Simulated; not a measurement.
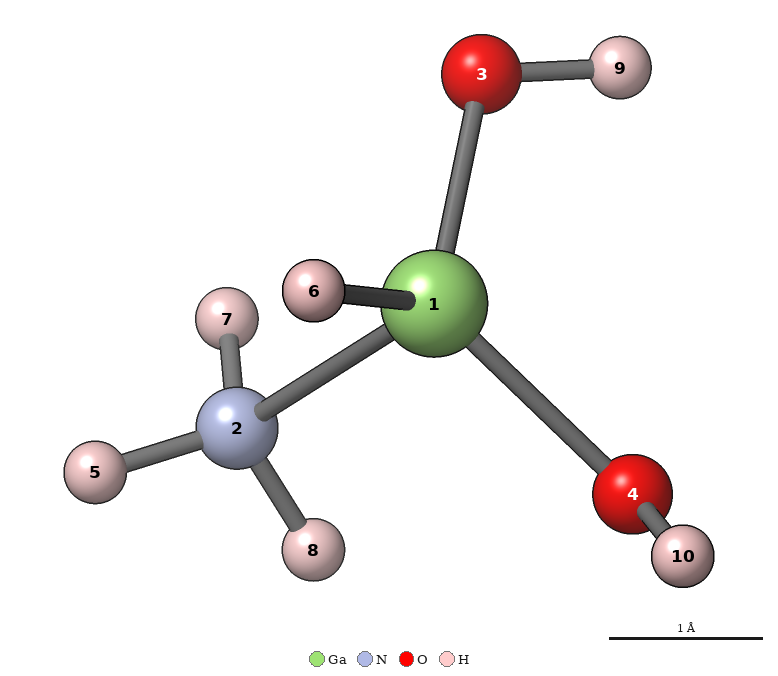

The geometry was computed by an optimisation with PBE0-D4/def2-TZVP.

What are the angles N2–Ga1–O3, N2–Ga1–O4, N2–Ga1–H6, O3–Ga1–O4, O3–Ga1–H6, O4–Ga1–H6, Ga1–N2–H5, Ga1–N2–H7, Ga1–N2–H8, Ga1–O3–H9, Ga1–O4–H10?

| angle | degrees |
| --- | --- |
| N2–Ga1–O3 | 93.2 |
| N2–Ga1–O4 | 94.1 |
| N2–Ga1–H6 | 107.7 |
| O3–Ga1–O4 | 111.5 |
| O3–Ga1–H6 | 120.2 |
| O4–Ga1–H6 | 121.5 |
| Ga1–N2–H5 | 119.1 |
| Ga1–N2–H7 | 104.6 |
| Ga1–N2–H8 | 104.9 |
| Ga1–O3–H9 | 111.6 |
| Ga1–O4–H10 | 114.5 |

Time and hardware: the PBE0-D4/def2-TZVP run behind this (10 atoms in its input) took 90 s on 4 threads of Arm Neoverse V1. The host was shared with other jobs. The program was a development build.
